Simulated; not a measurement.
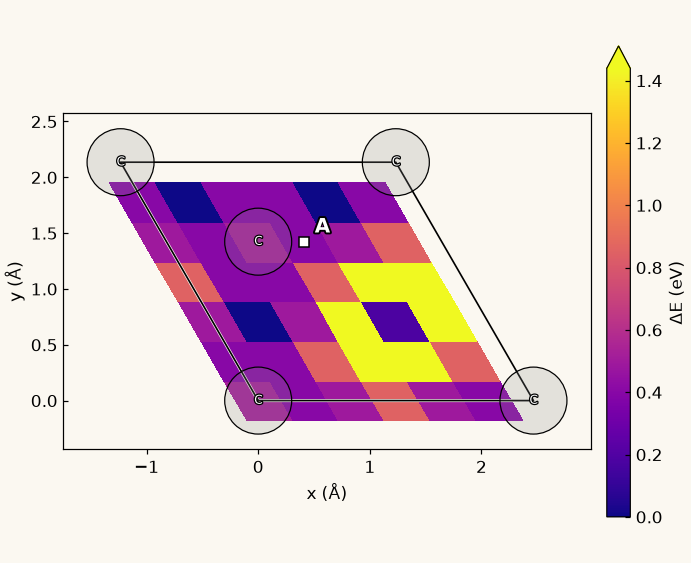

N on a two-dimensional sheet of C of the honeycomb type (8 atoms of substrate and one adsorbate in a 2 × 2 cell). N is moved over the surface cell; relaxed at each place: the height of the adsorbate's atoms; substrate rigid; the origin of the map has the adsorbate above C1. Places are given modulo a cell vector. The map is drawn in real space over the plane of the surface. Grid: 6 × 6 points; 7 points were computed and 29 follow by symmetry. Places are given in fractions of the 1 × 1 surface cell. Energies: eV, counted from the lowest grid point. Energies and slopes of some neighbouring points disagree (a jump in structure or state, or too coarse a mesh). The relaxed height changes by up to 1.3 Å between neighbouring points. The magnetic moment jumps between some neighbouring points. All numbers below come from an electronic-structure code, DFT PBE+D3(BJ), scalar-relativistic, plane waves, PAW. Settings: cutoff 420 eV, k-mesh 6×6×1, gaussian smearing 0.1 eV, spin-polarised.

Drawn: one coloured cell a grid point, labelled circles for the atoms of the top layer, the outline of one cell of the plane, one colour for all values above the top of the scale, the point A.

Question: Which way does the force act at A, and how strong is it?

Answer: A, at (3/6, 4/6) of the cell vectors, is not a stationary point. The computed force is 1 eV/Å in the plane, pointing up and right in the picture (components 0.43 and 0.90 eV/Å).

PAW datasets: the set soft_1.

A run of the calculation behind this (9 atoms in its input) took 13 min of wall time on one thread of Arm Neoverse V2. Launch command: `dft run input.yaml --threads 1 --pin off --max-ram 3072MiB --backend cpu --events-out ev --progress --plain --runs-dir out`. The host was shared, so the time is rough. The program was a development build.
